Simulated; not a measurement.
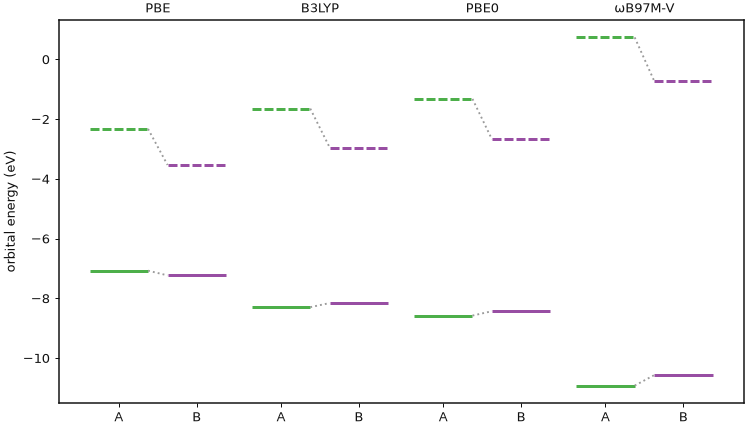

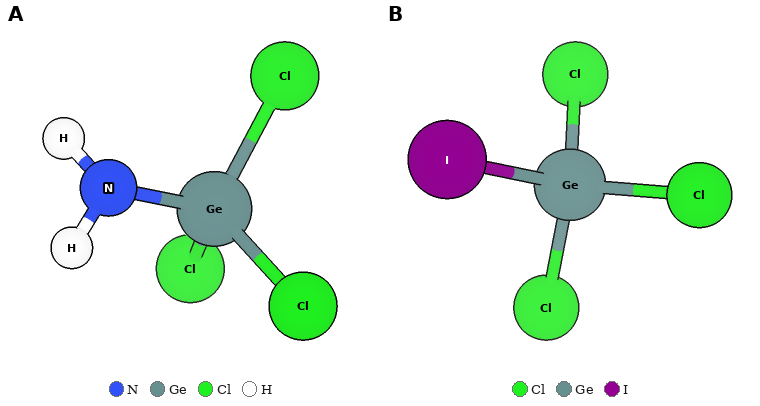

One change: A, GeNH₂Cl₃ (SMILES [NH2][Ge]([Cl])([Cl])[Cl]), becomes B, GeICl₃ (SMILES [Cl][Ge]([Cl])([Cl])[I]). NH₂ on Ge is replaced by I. HOMO (solid) and LUMO (dashed) computed in def2-TZVPP at PBE0-D4/def2-TZVP geometries, both minima by their frequencies, gas phase. Empty levels above zero depend strongly on the basis.

What does the change do to HOMO and LUMO?

PBE: the HOMO falls by 0.16 eV, the LUMO falls by 1.21 eV, and the separation goes from 4.75 to 3.70 eV. B3LYP: the HOMO rises by 0.14 eV, the LUMO falls by 1.31 eV, and the separation goes from 6.65 to 5.20 eV. PBE0: the HOMO rises by 0.15 eV, the LUMO falls by 1.35 eV, and the separation goes from 7.25 to 5.75 eV. ωB97M-V: the HOMO rises by 0.35 eV, the LUMO falls by 1.46 eV, and the separation goes from 11.65 to 9.85 eV.

Do the functionals agree on the effect?

Not on every direction; the HOMO shift lies between −0.16 and 0.35 eV and the LUMO shift between −1.46 and −1.21 eV, while the separations themselves differ by up to 6.9 eV between functionals.

Caveats: core potentials past krypton; spin-orbit coupling is left out, and with I it can shift these values.
